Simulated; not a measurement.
# Into the molecule: oligoyne with one unit, amine ends, between Au electrodes

The density of states of oligoyne with one unit, amine ends, between Au electrodes, layer by layer along the current (PBE). Dotted lines bound the molecule, the dashed one is the Fermi level; the scale's end colour stands for higher values too. Spin–orbit coupling is left out.

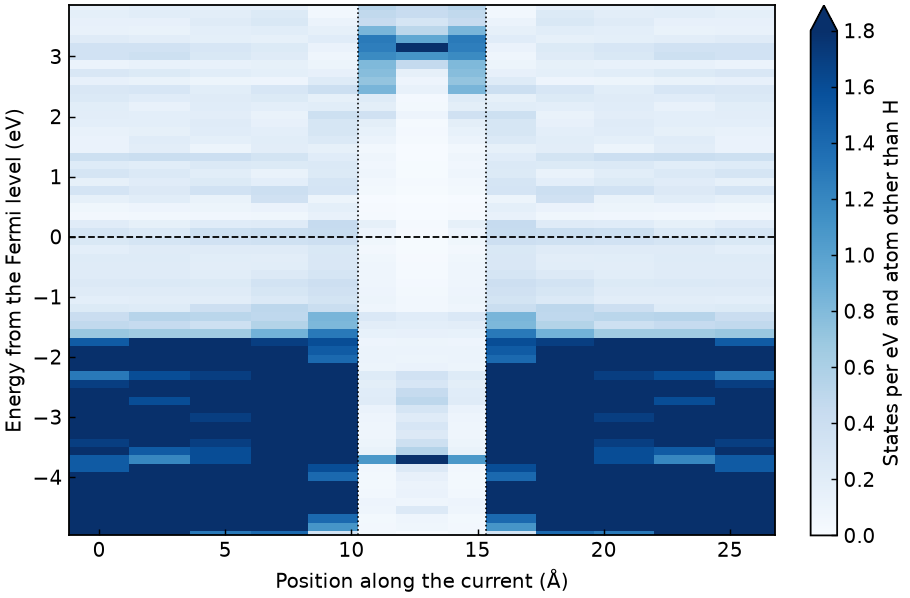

Within 0.15 eV of the Fermi level the electrodes' full layers have about 0.33 states per eV and atom. In the molecule's layers it is about 0.086 (N) and about 0.023 (C), counted for each atom other than hydrogen. How many electrons get through, the map alone doesn't tell. Semilocal functionals put a molecule's levels too close to the Fermi level, which as a rule makes such junctions conduct too well.

Values given without a source come from calculations.

The run (SCF, transmission and DOS, PBE, H2Au37CN, 82 atoms, k-mesh 4×4×1, cutoff 420 eV) took 3.5 min on 1 × NVIDIA GB200 (shared by up to 2 runs) with 16 threads of Arm Neoverse V2, shared host.
